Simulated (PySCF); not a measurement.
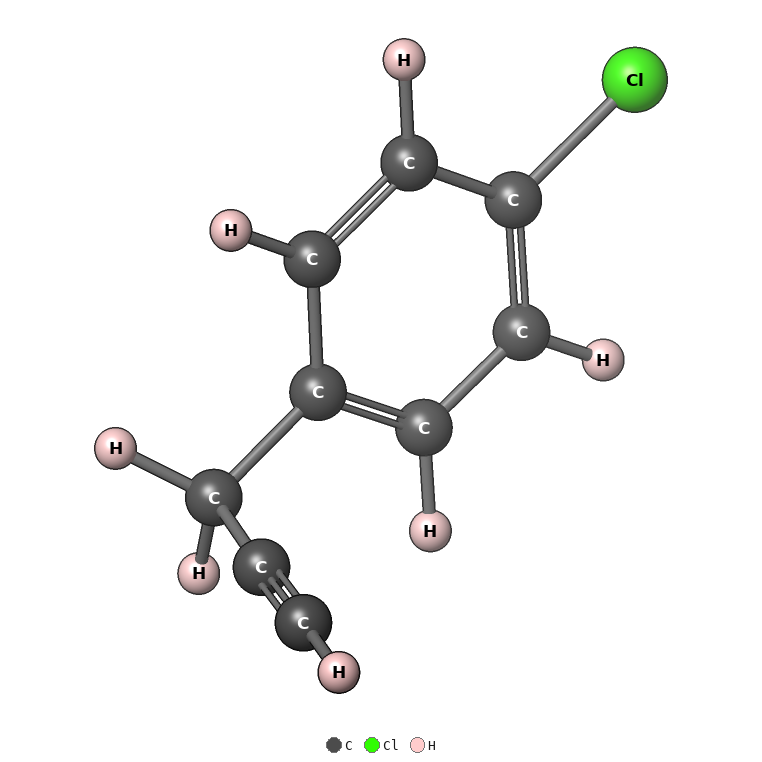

Ball-and-stick drawing of a structure. Multiple sticks mark multiple bonds (one Kekulé form).

The computed structure is the end point of a GFN2-xTB optimisation. No frequency run is at hand to confirm it as a minimum.

Description:

It has 17 atoms: 9 carbon, 7 hydrogen and 1 chlorine (C₉H₇Cl). Its SMILES string is `C#CCc1ccc(Cl)cc1`. Independent rings (smallest set): 1 of 6 members, 1 of them aromatic. Among its groups: alkyne, C–Cl bond. This geometry has Cs symmetry. Coordination: 2 C linear; 1 C tetrahedral; 6 C trigonal planar.

The parts below concern this one geometry. Atoms keep their numbers from picture to picture.

### Shape

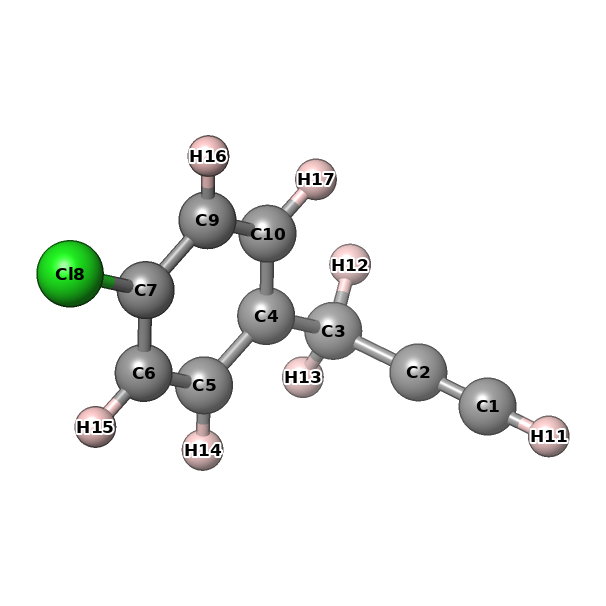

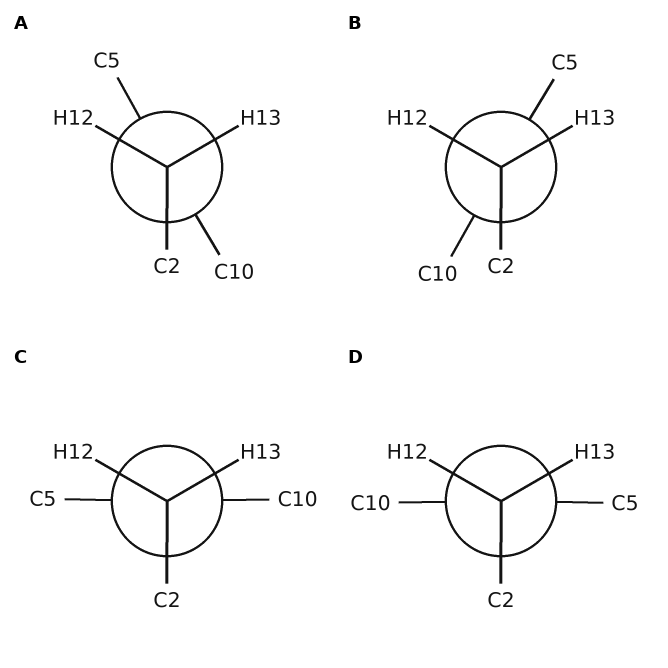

Depth is shown by fading: the farther an atom, the more it takes the colour of the background. Bonds that would overlap in a projection are set slightly apart. No frequency run is at hand to confirm it as a minimum.

Which Newman projection shows the view along C3–C4, with C3 in front?

D. The torsion angle C2–C3–C4–C5 is −89°, about perpendicular.

### Electronic properties

No frequency run is at hand to confirm it as a minimum. Level of theory: PBE0/pcSseg-1, gas phase (PySCF 2.14.0).

Predict the main results.

- dipole moment: 1.65 D
- HOMO energy (Kohn–Sham orbital): −7.09 eV
- LUMO energy (Kohn–Sham orbital): −0.65 eV
- HOMO–LUMO gap: 6.44 eV

### NMR shielding

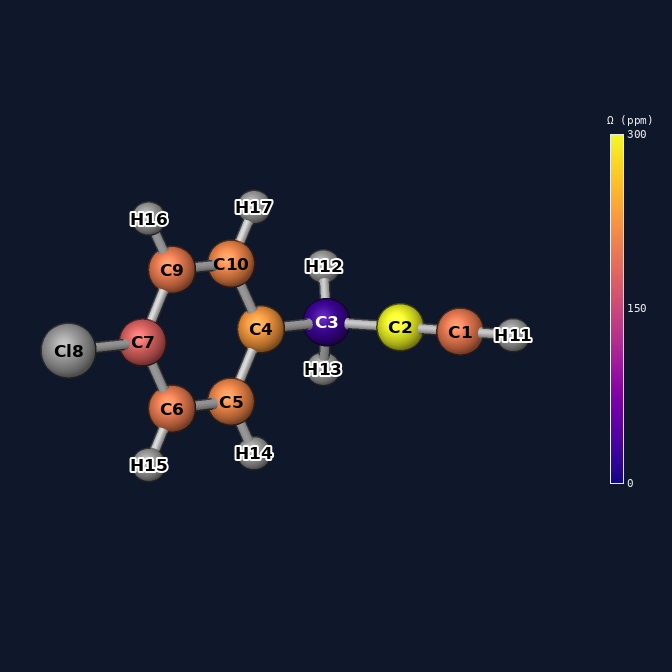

The C atoms are coloured by the span of their shielding tensor. No frequency run is at hand to confirm it as a minimum. Level of theory: GIAO PBE0/pcSseg-1 NMR shielding, non-relativistic, gas phase (PySCF 2.14.0). Principal shieldings σ11 ≤ σ22 ≤ σ33, span Ω = σ33 − σ11, skew κ = 3(σiso − σ22)/Ω.

Which C atom has the most anisotropic shielding?

C2, with a span of 298 ppm.

Give the shielding tensors of the C atoms.

| atom | σ11 | σ22 | σ33 | σiso | Ω | κ |
| --- | --- | --- | --- | --- | --- | --- |
| C1 | 38.5 | 44.3 | 240.5 | 107.8 | 201.9 | 0.94 |
| C2 | −1.9 | 4.3 | 295.9 | 99.5 | 297.8 | 0.96 |
| C3 | 148.4 | 151.8 | 175.8 | 158.7 | 27.4 | 0.76 |
| C4 | −55.0 | 16.2 | 173.6 | 44.9 | 228.7 | 0.38 |
| C5, C10 | −51.3 | 42.3 | 162.6 | 51.2 | 213.9 | 0.12 |
| C6, C9 | −46.6 | 43.7 | 157.6 | 51.6 | 204.2 | 0.12 |
| C7 | −54.6 | 56.3 | 125.7 | 42.5 | 180.3 | −0.23 |

Shieldings and span in ppm.

### Ring current

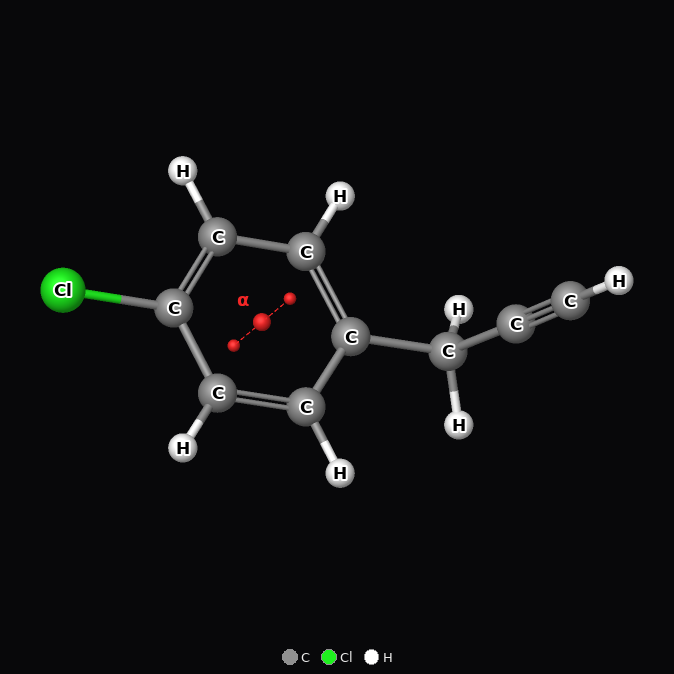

The small points mark where nucleus-independent chemical shifts (NICS) were computed: at the centre of each lettered ring and 1 Å above and below it. No frequency run is at hand to confirm it as a minimum. Level of theory: GIAO PBE0/pcSseg-1 NMR shielding, non-relativistic, gas phase (PySCF 2.14.0).

Give NICS(0), NICS(1) and the out-of-plane component NICS(1)zz for each ring (means of the two sides).

```csv
ring,members,NICS(0),NICS(1),NICS(1)zz
α,C6,−9.1,−10.9,−26.7
```

Values in ppm.

What do the values say about the ring currents?

Ring α: diatropic, as in an aromatic ring. NICS is one index among several.

### Charges

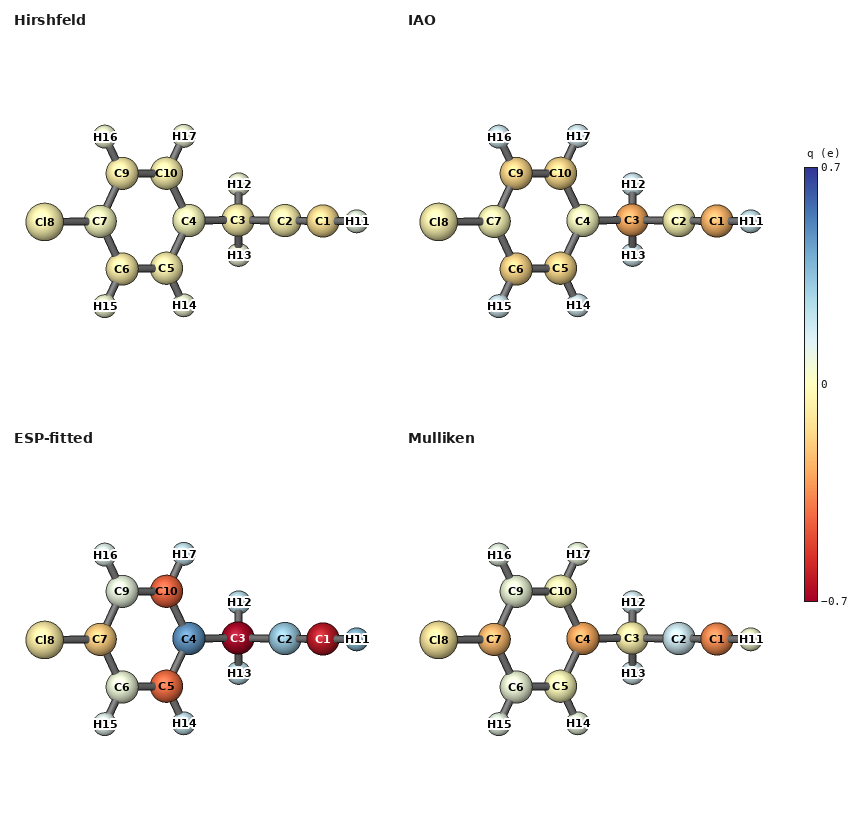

Atomic charges of one calculation by 4 schemes, on one colour scale. No frequency run is at hand to confirm it as a minimum. Method: PBE0/pcSseg-1 (PySCF 2.14.0).

Which scheme gives the most polar picture (largest mean size of the charges)?

The ESP-fitted charges are the largest in size here, and the Hirshfeld charges the smallest.

On which atom do the schemes disagree most?

On C4 (from −0.28 to 0.47 e).

List the charges (e), one line for each set of equivalent atoms.

```tsv
atom	Hirshfeld	IAO	ESP-fitted	Mulliken
C1	−0.12	−0.25	−0.62	−0.35
C2	−0.04	−0.02	0.32	0.18
C3	−0.05	−0.28	−0.68	−0.05
C4	0.01	0.02	0.47	−0.28
C5, C10	−0.04	−0.15	−0.41	−0.01
C6, C9	−0.06	−0.16	0.07	0.07
C7	0.01	−0.01	−0.18	−0.24
Cl8	−0.04	−0.04	−0.07	−0.09
H11	0.09	0.20	0.35	0.04
H12, H13	0.06	0.17	0.22	0.16
H14, H17	0.05	0.16	0.20	0.08
H15, H16	0.05	0.17	0.12	0.10
```

Mulliken values depend strongly on the basis set and can even reverse the polarity of a bond.

Run time: the PBE0/pcSseg-1 NMR shielding run behind this (17 atoms in its input) took 42 s (wall time) on one thread (processor not recorded).
